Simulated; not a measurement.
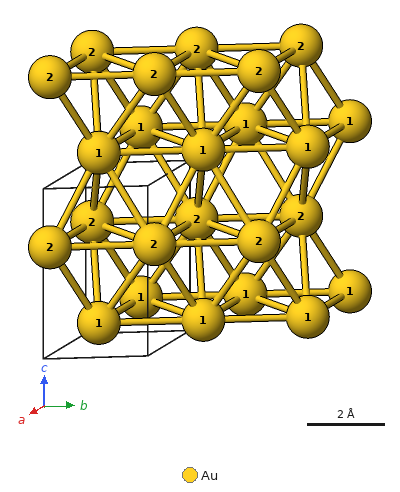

Figure 1. The structure as given in the input (ball-and-stick view of the cell of the calculation, repeated 2 × 3 × 2, seen slightly off an axis; atoms are numbered from 1 in the order of the input). An atom can appear more than once, as a periodic image. Near neighbours in the periodic cell (some may lie outside the picture): Au has 12 Au at 2.74 to 2.79 Å.

**Run report: Au, geometry relaxation**

Au (P6₃/mmc, 2 atoms in the cell), computed with DFT, LDA, PAW with the program's default frozen-core files, scalar-relativistic, no spin polarisation.

Its volume is 0.90 times that of the source entry. It belongs to a series of runs on one base structure; here: shape and atoms relaxed at 0.9 of the volume. Figures and captions count atoms from 1; the log counts them from 0 in places.

The program's output:
```
Engine: dft, x86_64-unknown-linux-gnu
Pseudopotentials: kind: paw
Pseudopotential: Au, paw, valence charge 19, recommended cutoff 420 eV (normal), Au.paw
Functional definition: SPW92
  exchange = slater_x
  correlation = pw_c
Crystal: 2 atoms, lattice volume = 29.872 Å³
Basis set: ecut = 420 eV, 585 PW (Γ)
Bands: 23, of which v1, the nominal top of the filled ones, is band 19 counted from 1 (18 counted from 0)
Symmetry: 24 space group operations
Space group: P63/mmc (ITA 194), of the structure as read, at distance tolerance 3.1e-5 Å
k-points: 135 of 1800
Non-local potential: Au, projectors of the file, l = 0: 3, l = 1: 2, l = 2: 2, l = 3: 1
PAW form: soft (Blöchl's): semilocal exchange-correlation on the pseudo side does not see the compensation charge
PAW frozen core: Au, regenerated for the run's functional, and the local potential with it (the file was generated under x = pbe(κ = 0.804, μ = 0.2195149727645171), c = pbe(β = 0.06672455060314922))
PAW one-centre angular grid: Au, 590 points (default); XC on 64 Gauss nodes
Initial density: superposition of atomic densities (neutral atoms: chi_scale 0, normalization atom), corrected by the library's trained network
Initial wavefunctions: pseudopotential atomic-orbital guess
Functional: x = slater, c = lda
SCF iter   1: F=—  HF=-25729.658778 eV  |F-HF|=—  |Δ(HF+E_count)|=         —  Δρ=8.98e-3  dr2=1.51e-2  ethr=1.77e-3  ⟨swp⟩=4.4  Hψ=11623  notcnv=0
preconditioner: auto → Kerker (q_TF=auto, 2.840 Å⁻¹)  [metal: Δε(μ)=0.074 eV  Ē_g=12.271 eV  σ=0.080 eV  W_gap=0.23  n_scr=10 (ndim 8)  ℏωp=31.9 eV  f_vac=0.000  D(μ)=0.57/eV (n_scr^D=2)]
SCF iter   2: F=—  HF=-25729.655501 eV  |F-HF|=—  |Δ(HF+E_count)|=   3.28e-3  Δρ=4.38e-3  dr2=3.07e-3  ethr=3.98e-5  ⟨swp⟩=1.8  Hψ=5365  notcnv=0
SCF iter   3: F=—  HF=-25729.654445 eV  |F-HF|=—  |Δ(HF+E_count)|=   1.06e-3  Δρ=6.50e-4  dr2=4.02e-5  ethr=8.08e-6  ⟨swp⟩=2.0  Hψ=4251  notcnv=0
SCF iter   4: F=—  HF=-25729.654456 eV  |F-HF|=—  |Δ(HF+E_count)|=   1.13e-5  Δρ=7.29e-5  dr2=6.03e-7  ethr=1.06e-7  ⟨swp⟩=2.4  Hψ=5086  notcnv=0
iter 5 did not close the SCF: its close was put off for the readings that it lacked (scf_convergence_deferred on its scf_iter line)
SCF iter   5: F=-25729.654456 eV  HF=-25729.654456 eV  |F-HF|=3.83e-9  |Δ(HF+E_count)|=   5.79e-8  Δρ=1.03e-5  dr2=2.47e-8  ethr=1.59e-9  ⟨swp⟩=2.3  Hψ=5191  notcnv=0
SCF iter   6: F=-25729.654456 eV  HF=-25729.654456 eV  |F-HF|=2.00e-10  |Δ(HF+E_count)|=   1.58e-9  Δρ=1.83e-6  dr2=6.99e-10  ethr=6.49e-11  ⟨swp⟩=4.6  Hψ=16418  notcnv=0
SCF 1 converged in 6 iterations: F = -25729.654456 eV  dr2 = 6.99e-10
  greatest PAW one-centre occupation: 1.002 electrons in one spin orbital (limit 2), on the Au atom at site 1 (counted from 0), in its partial waves of l = 0
relax step   1: F+E_penalty+E_count = -25729.65445583 eV  Δ(F+E_penalty+E_count) = +0.000e0 eV  max|allowed force component| = 1.064e-16 eV/Å  Δτ_max = 0.0000 Å  P = +27.380 GPa  Ω = 29.872 Å³  fix = [volume]  reactions: volume +27.380 GPa  (6 SCF iters, dr2 threshold 1.00e-7 eV, accepted)
Initial density: handed on by an earlier stage of this run
Initial wavefunctions: those handed on with the density
iter 1 solved again at ethr=1.69e-7 eV; its pass at ethr=3.10e-3 eV (dr2=6.44e-5 eV) is discarded
SCF iter   1: F=—  HF=-25729.655657 eV  |F-HF|=—  |Δ(HF+E_count)|=         —  Δρ=8.29e-4  dr2=5.80e-5  ethr=1.69e-7  ⟨swp⟩=2.4  Hψ=17690  notcnv=0
preconditioner: auto → Kerker (q_TF=auto, 2.840 Å⁻¹)  [metal: Δε(μ)=0.079 eV  Ē_g=12.297 eV  σ=0.080 eV  W_gap=0.24  n_scr=10 (ndim 8)  ℏωp=31.9 eV  f_vac=0.000  D(μ)=0.53/eV (n_scr^D=2)]
SCF iter   2: F=—  HF=-25729.655649 eV  |F-HF|=—  |Δ(HF+E_count)|=   8.26e-6  Δρ=4.72e-4  dr2=1.95e-5  ethr=1.53e-7  ⟨swp⟩=1.0  Hψ=3105  notcnv=0
SCF iter   3: F=-25729.655645 eV  HF=-25729.655645 eV  |F-HF|=1.88e-9  |Δ(HF+E_count)|=   3.57e-6  Δρ=2.74e-5  dr2=1.07e-7  ethr=5.26e-10  ⟨swp⟩=6.1  Hψ=20783  notcnv=0
SCF 2 converged in 3 iterations: F = -25729.655645 eV  dr2 = 1.07e-7
relax step   2: F+E_penalty+E_count = -25729.65564505 eV  Δ(F+E_penalty+E_count) = -1.189e-3 eV  max|allowed force component| = 7.401e-17 eV/Å  Δτ_max = 0.0000 Å  P = +27.226 GPa  Ω = 29.872 Å³  energy of the carried Pulay correction = -3.193e-6 eV  fix = [volume]  reactions: volume +27.226 GPa  (3 SCF iters, dr2 threshold 2.00e-7 eV, accepted)
iter 1 solved again at ethr=6.26e-8 eV; its pass at ethr=3.10e-3 eV (dr2=2.38e-5 eV) is discarded
SCF iter   1: F=—  HF=-25729.655738 eV  |F-HF|=—  |Δ(HF+E_count)|=         —  Δρ=1.75e-4  dr2=2.49e-6  ethr=6.26e-8  ⟨swp⟩=2.7  Hψ=15216  notcnv=0
preconditioner: auto → Kerker (q_TF=auto, 2.840 Å⁻¹)  [metal: Δε(μ)=0.078 eV  Ē_g=12.298 eV  σ=0.080 eV  W_gap=0.24  n_scr=10 (ndim 8)  ℏωp=31.9 eV  f_vac=0.000  D(μ)=0.54/eV (n_scr^D=2)]
SCF iter   2: F=—  HF=-25729.655738 eV  |F-HF|=—  |Δ(HF+E_count)|=   5.18e-7  Δρ=9.87e-5  dr2=8.30e-7  ethr=6.55e-9  ⟨swp⟩=1.1  Hψ=3136  notcnv=0
SCF iter   3: F=-25729.655737 eV  HF=-25729.655737 eV  |F-HF|=1.82e-9  |Δ(HF+E_count)|=   2.38e-7  Δρ=4.51e-6  dr2=1.53e-9  ethr=5.26e-10  ⟨swp⟩=5.6  Hψ=19529  notcnv=0
SCF 3 converged in 3 iterations: F = -25729.655737 eV  dr2 = 1.53e-9
relax step   3: F+E_penalty+E_count = -25729.65573746 eV  Δ(F+E_penalty+E_count) = -9.240e-5 eV  max|allowed force component| = 3.701e-17 eV/Å  Δτ_max = 0.0000 Å  P = +27.252 GPa  Ω = 29.872 Å³  energy of the carried Pulay correction = -2.521e-6 eV  fix = [volume]  reactions: volume +27.252 GPa  (3 SCF iters, dr2 threshold 2.00e-7 eV, accepted)
Initial wavefunctions: pseudopotential atomic-orbital guess (no wavefunctions were taken with the density)
iter 1 solved again at ethr=1.88e-9 eV; its pass at ethr=3.10e-3 eV (dr2=7.13e-7 eV) is discarded
SCF iter   1: F=—  HF=-25729.655732 eV  |F-HF|=—  |Δ(HF+E_count)|=         —  Δρ=1.89e-4  dr2=2.30e-7  ethr=1.88e-9  ⟨swp⟩=4.4  Hψ=22427  notcnv=0
SCF iter   2: F=—  HF=-25729.655736 eV  |F-HF|=—  |Δ(HF+E_count)|=   3.23e-6  Δρ=9.62e-5  dr2=5.99e-8  ethr=6.05e-10  ⟨swp⟩=1.0  Hψ=3105  notcnv=0
SCF iter   3: F=—  HF=-25729.655737 eV  |F-HF|=—  |Δ(HF+E_count)|=   1.11e-6  Δρ=4.62e-7  dr2=2.64e-11  ethr=1.58e-10  ⟨swp⟩=1.0  Hψ=3105  notcnv=0
SCF iter   4: F=-25729.655737 eV  HF=-25729.655737 eV  |F-HF|=1.46e-11  |Δ(HF+E_count)|=  3.64e-12  Δρ=1.56e-7  dr2=3.99e-12  ethr=1.00e-12  ⟨swp⟩=5.5  Hψ=13818  notcnv=0
SCF 4 converged in 4 iterations: F = -25729.655737 eV  dr2 = 3.99e-12
relax step   4: F+E_penalty+E_count = -25729.65573682 eV  Δ(F+E_penalty+E_count) = +6.382e-7 eV  max|allowed force component| = 3.701e-17 eV/Å  Δτ_max = 0.0000 Å  P = +27.252 GPa  Ω = 29.872 Å³  fix = [volume]  reactions: volume +27.252 GPa  stress off target by 1.44e-3 GPa on what of the cell is left free  SCF on the basis re-selected at this cell (its energy is not comparable with the rows above)  (4 SCF iters)
```

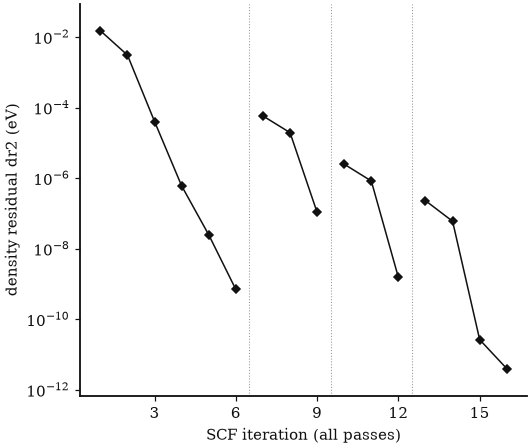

Figure 2. Convergence of the self-consistent field: density residual dr2 against the SCF iteration. The dotted lines part the SCF passes of the relaxation: geometry steps, rejected trials and re-solves on a re-selected basis. The passes take 6, 3, 3 and 4 iterations.

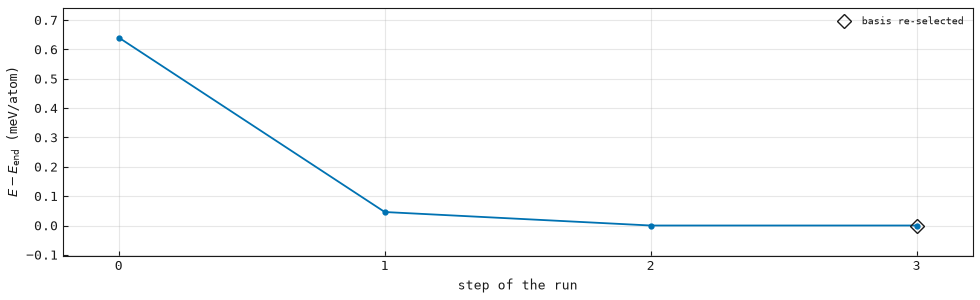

Figure 3. Progress of the relaxation, step by step (the first geometry is step 0 here and step 1 in the log).

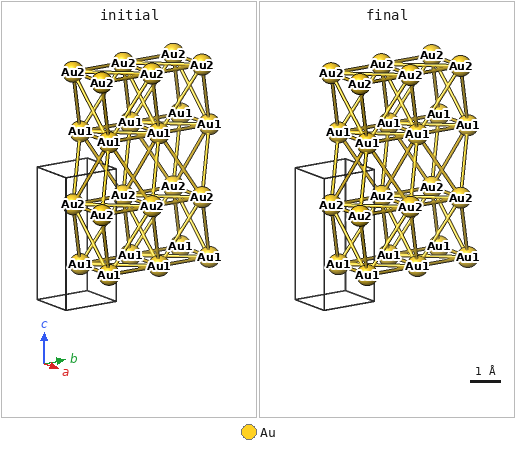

Figure 4. Before (left) and after (right) the relaxation, at one scale (ball-and-stick view of the cell of the calculation, repeated 2 × 3 × 2, seen slightly off an axis). No atom moves by more than 0.005 Å relative to the cell. The drawn cell changes at constant volume: a = b 2.739 → 2.747 Å (+0.3 %), c 4.598 → 4.570 Å (−0.6 %). Distances before and after: Au1–Au2 2.790 → 2.781 Å, Au1–Au1 2.739 → 2.747 Å. The space group stays P6_3/mmc (No. 194). Over 2 geometry steps the energy falls by 0.6 meV per atom. All forces vanish by symmetry, so only the cell relaxes. Pressure: 27.38 GPa at the start and 27.25 GPa at the end. A last SCF at the same geometry on a re-selected plane-wave basis shifts the energy by next to nothing (0.0 meV per atom). (Atoms are counted from 1 in the order of the input.)

```
basis re-selected at this cell: Δ(F+E_penalty+E_count) = +6.382e-7 eV, ΔP = +0.001 GPa vs the last step (what re-selecting the basis moved, of the pressure what is left beyond the Pulay correction that the steps carried, after the strain that the cell walked since its last selection, with what the two solves' SCF thresholds leave and, on support functions, any second-order correction that the steps lacked; it is no measure of the basis error at this ecutwfc). This SCF's stress stands 1.44e-3 GPa from its target on what of the cell is left free (relax.cell.stress_tol is 5.00e-2 GPa) and its largest allowed force component is 3.70e-17 eV/Å (relax.f_tol is 5.00e-3 eV/Å): within both
SCF converged after 4 iterations
Free energy (F): -25729.655737 eV
Harris-Foulkes:  -25729.655737 eV  (|F-HF|=1.46e-11)
Internal energy: -25729.644742 eV  (E = F + TS)
E sigma→0 (E₀):  -25729.650239 eV
Entropy (-TS):   -0.010995 eV (-5.498 meV/atom)
Fermi energy:    24.194051 eV
--- Per-component energies (eV) ---
  E_band       = -303.062687
  E_kinetic    = 1217.659807
  E_local      = -3026.874647  (includes V_loc(G=0)·N_el)
  E_nonlocal   = 162.470071
  E_hartree    = 1316.324565
  E_xc         = -457.070674
  E_vxc        = -554.803315  (∫ρ·V_xc dr)
  E_paw        = -18847.118807  (= ΣΔE_a)
  E_vpaw       = -734.166256  (= ΣTr[D̂ρ^β])
  E_aug_tail   = 0.002533  (compensation charges beyond the density's cutoff)
  E_ewald      = -6096.083025
  E_core_change = 1.045435  (= ΣΔE_core)
  E_smearing   = -0.010995  (= −TS)
  E_closure    = 0.000000  (closes the sum)
  Σ components = -25729.655737   (vs F -25729.655737, Δ=0.00e0)
--- Forces (eV/Å), atoms counted from 1 ---
  atom   1  Au     0.00000000     0.00000000     0.00000000
  atom   2  Au     0.00000000    -0.00000000     0.00000000
  max |Σ_I F_I| component: 0.00e0 eV/Å
--- Stress (GPa, compression-positive) ---
       27.251578       0.000000       0.000000
        0.000000      27.251578      -0.000000
        0.000000      -0.000000      27.253742
  P = ⅓ Tr σ = 27.2523 GPa (272.523 kbar)
--- Band table (eV; the first three rows and the last of 135) ---
  k-point 0: bands = ["-81.9163", "-81.8950", "-33.4427", "-33.1385", "-33.1385", "-33.0934", "-33.0893", "-33.0893", "12.7443", "15.4406", "18.5394", "18.8248", "18.8248", "19.2429", "19.2429", "20.0461", "20.0461", "21.8465", "21.8465", "22.3708", "27.6655", "38.4828", "39.9434"]
  k-point 1: bands = ["-81.9155", "-81.8958", "-33.4297", "-33.1366", "-33.1366", "-33.1070", "-33.0912", "-33.0912", "12.8941", "15.4408", "18.4946", "18.7823", "18.7823", "19.1896", "19.1896", "20.1784", "20.1784", "21.6004", "21.8258", "21.8258", "28.6965", "38.1540", "40.3755"]
  k-point 2: bands = ["-81.9132", "-81.8981", "-33.3924", "-33.1455", "-33.1313", "-33.1313", "-33.0965", "-33.0965", "13.3256", "15.4006", "18.3883", "18.7162", "18.7162", "19.0552", "19.0552", "20.2124", "20.4993", "20.4993", "21.7425", "21.7425", "30.8864", "37.7158", "39.8783"]
  k-point 134: bands = ["-81.8864", "-81.8864", "-33.3850", "-33.3850", "-33.3255", "-33.3255", "-33.1678", "-33.1678", "17.0735", "17.0735", "17.8227", "17.8227", "18.7287", "18.7287", "19.9009", "19.9009", "21.9020", "21.9020", "29.1074", "29.1074", "29.1556", "29.1556", "31.3912"]
--- Relaxed structure (3 steps of the walk, 3 accepted, 1 SCFs on fresh bases) ---
  F+E_penalty+E_count = -25729.65573682 eV   max|allowed force component| = 3.701e-17 eV/Å   (the final SCF, on the basis selected at the relaxed cell)
  cell:  # Å, volume = 29.8724 Å³
    - [2.747421817602097, 5.893745499222316e-33, 0.0]
    - [-1.3737109088010484, 2.379337088955032, -1.472346151663478e-33]
    - [0.0, -2.853857194799227e-33, 4.5697047450111095]
  atoms:
    - { symbol: Au, position: [0.33333333333333337, 0.6666666666666667, 0.25] }
    - { symbol: Au, position: [0.6666666666666666, 0.33333333333333337, 0.7500000000000001] }
```

File rho_z.tsv:
```
# z_ang	rho[e/angstrom^3]
# format = dft-planar-average/11
# lattice	2.747421818	0.000000000	0.000000000
# lattice	-1.373710909	2.379337089	-0.000000000
# lattice	0.000000000	-0.000000000	4.569704745
# sites	2
# site	79	0.000000000	1.586224726	1.142426186
# site	79	1.373710909	0.793112363	3.427278559
0.000000	3.055287e-1
0.142803	3.355751e-1
0.285607	4.449077e-1
0.428410	6.947204e-1
0.571213	1.097782e0
0.714016	1.594844e0
0.856820	2.091298e0
0.999623	2.463177e0
1.142426	2.603129e0
1.285229	2.463177e0
1.428033	2.091298e0
1.570836	1.594844e0
1.713639	1.097782e0
1.856443	6.947204e-1
1.999246	4.449077e-1
2.142049	3.355751e-1
2.284852	3.055287e-1
2.427656	3.355751e-1
2.570459	4.449077e-1
2.713262	6.947204e-1
2.856065	1.097782e0
2.998869	1.594844e0
3.141672	2.091298e0
3.284475	2.463177e0
3.427279	2.603129e0
3.570082	2.463177e0
3.712885	2.091298e0
3.855688	1.594844e0
3.998492	1.097782e0
4.141295	6.947204e-1
4.284098	4.449077e-1
4.426901	3.355751e-1
```

File v_z.tsv:
```
# z_ang	v_es[eV]	v_tot[eV]
# format = dft-planar-average/11
# xc	lda
# density_cutoff_ev	1680
# datasets	Au=:simpson_from_first_knot:soft:shift=-2212237
# lattice	2.747421818	0.000000000	0.000000000
# lattice	-1.373710909	2.379337089	-0.000000000
# lattice	0.000000000	-0.000000000	4.569704745
# sites	2
# site	79	0.000000000	1.586224726	1.142426186
# site	79	1.373710909	0.793112363	3.427278559
0.000000	2.352466e1	1.260912e1
0.142803	2.286089e1	1.170336e1
0.285607	2.060921e1	8.764986e0
0.428410	1.693701e1	4.072080e0
0.571213	1.281465e1	-1.242801e0
0.714016	9.177142e0	-6.050155e0
0.856820	6.504366e0	-9.680126e0
0.999623	4.914647e0	-1.188214e1
1.142426	4.392239e0	-1.261296e1
1.285229	4.914647e0	-1.188214e1
1.428033	6.504366e0	-9.680126e0
1.570836	9.177142e0	-6.050155e0
1.713639	1.281465e1	-1.242801e0
1.856443	1.693701e1	4.072080e0
1.999246	2.060921e1	8.764986e0
2.142049	2.286089e1	1.170336e1
2.284852	2.352466e1	1.260912e1
2.427656	2.286089e1	1.170336e1
2.570459	2.060921e1	8.764986e0
2.713262	1.693701e1	4.072080e0
2.856065	1.281465e1	-1.242801e0
2.998869	9.177142e0	-6.050155e0
3.141672	6.504366e0	-9.680126e0
3.284475	4.914647e0	-1.188214e1
3.427279	4.392239e0	-1.261296e1
3.570082	4.914647e0	-1.188214e1
3.712885	6.504366e0	-9.680126e0
3.855688	9.177142e0	-6.050155e0
3.998492	1.281465e1	-1.242801e0
4.141295	1.693701e1	4.072080e0
4.284098	2.060921e1	8.764986e0
4.426901	2.286089e1	1.170336e1
```

Trajectory as extended XYZ (Å, eV, eV/Å), 4 frames, from step=1 to step=4:
```
2
Lattice="2.7390 0.0000 0.0000 -1.3695 2.3721 0.0000 0.0000 0.0000 4.5978" Properties=species:S:1:pos:R:3:forces:R:3 step=1 energy=-25729.65446 pressure_GPa=27.38
Au    0.0000    1.5814    1.1494    0.0000   0.0000   0.0000
Au    1.3695    0.7907    3.4483    0.0000   0.0000   0.0000
2
Lattice="2.7497 0.0000 0.0000 -1.3748 2.3813 0.0000 0.0000 0.0000 4.5622" Properties=species:S:1:pos:R:3:forces:R:3 step=2 energy=-25729.65564 pressure_GPa=27.23
Au    0.0000    1.5875    1.1406    0.0000   0.0000   0.0000
Au    1.3748    0.7938    3.4217    0.0000   0.0000   0.0000
2
Lattice="2.7474 0.0000 0.0000 -1.3737 2.3793 0.0000 0.0000 0.0000 4.5697" Properties=species:S:1:pos:R:3:forces:R:3 step=3 energy=-25729.65574 pressure_GPa=27.25
Au    0.0000    1.5862    1.1424    0.0000   0.0000   0.0000
Au    1.3737    0.7931    3.4273    0.0000   0.0000   0.0000
2
Lattice="2.7474 0.0000 0.0000 -1.3737 2.3793 0.0000 0.0000 0.0000 4.5697" Properties=species:S:1:pos:R:3:forces:R:3 step=4 energy=-25729.65574 pressure_GPa=27.25
Au    0.0000    1.5862    1.1424    0.0000   0.0000   0.0000
Au    1.3737    0.7931    3.4273    0.0000   0.0000   0.0000
```

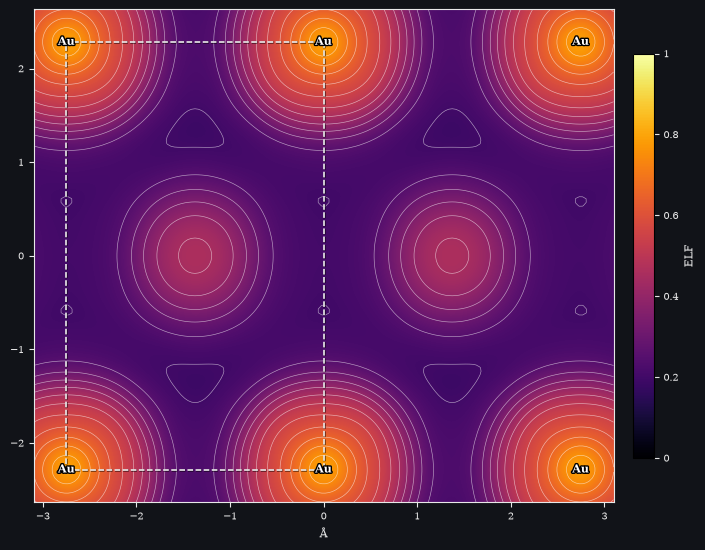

Figure 5. Electron localisation function on the (100) plane of the conventional cell. Au–Au (2.75 Å): the ELF is about 0.25 at the midpoint (no localised pair between them). The strong features right at Au lie inside the PAW spheres (semicore, d or f shells) and say nothing about bonding. The fields are those of the smooth PAW valence density.

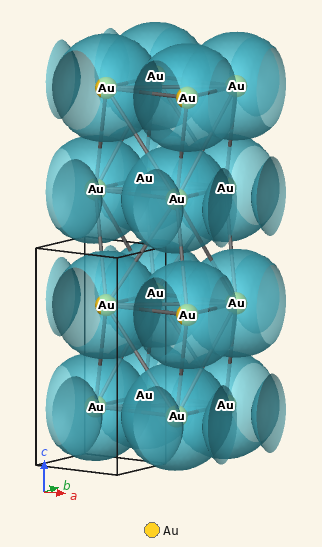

Figure 6. Isosurface of the valence pseudo-density at 0.5 e/Å³ (cyan), seen at an oblique angle. Sticks mark near contacts. The outline is the cell set on symmetry axes. At this value the density breaks into separate islands; it holds about 85 % of the electrons treated as valence (semicore included). It is pinched off along the Au–Au (2.75 Å) contacts. On the grid the lowest density along these lines, outside the cores, is 0.37 e/Å³ (Au–Au, 2.75 Å).

This output came from the following input.

The input:
```yaml
crystal:
  lattice:
    - [2.739020572, 0.0, 0.0]
    - [-1.369510286, 2.3720613968, 0.0]
    - [0.0, 0.0, 4.5977805397]
  atoms:
    - { symbol: Au, position: [0.3333333333, 0.6666666667, 0.25] }
    - { symbol: Au, position: [0.6666666667, 0.3333333333, 0.75] }
kpoints:
  mp_grid: { grid: [15, 15, 8] }
scf:
  occupations: { method: fermi_dirac, width: 0.08 }
hamiltonian:
  xc: lda
  pseudopotentials: { kind: paw }
output:
  forces: true
  stress: true
  write_density: true
  write_potential: true
  elf: true
  volumetric_format: npy
relax:
  f_tol: 0.005
  max_steps: 30
  cell: { stress_tol: 0.05, fix: [volume] }
```

Launched with:
```bash
dft run input.yaml --threads 1 --pin off --max-ram 2048MiB --backend cpu --events-out ev --progress --plain --runs-dir out
```

Results in brief:

| quantity | value |
| --- | --- |
| outcome | converged |
| space group (tolerance 0.01 Å) | P6₃/mmc (194) |
| electrons treated | 38 |
| free energy | −25729.6557 eV |
| Fermi energy | 24.194 eV |
| pressure | 27.25 GPa |
| final volume | 29.87 Å³ |
| largest force (length of the vector) at the end | under 0.001 eV/Å |
| final cell | a = 2.747 Å, b = 2.747 Å, c = 4.570 Å, α = 90.00°, β = 90.00°, γ = 120.00° |
| hardware | 1 thread of Intel Xeon (Sapphire Rapids), 64 GiB of memory available, shared host |
| wall time | 9.2 s |
| peak memory | 0.43 GiB |

Spin–orbit coupling is left out, which matters for Au. The cell is under a pressure of 27 GPa at this level, so it is not at its equilibrium volume.
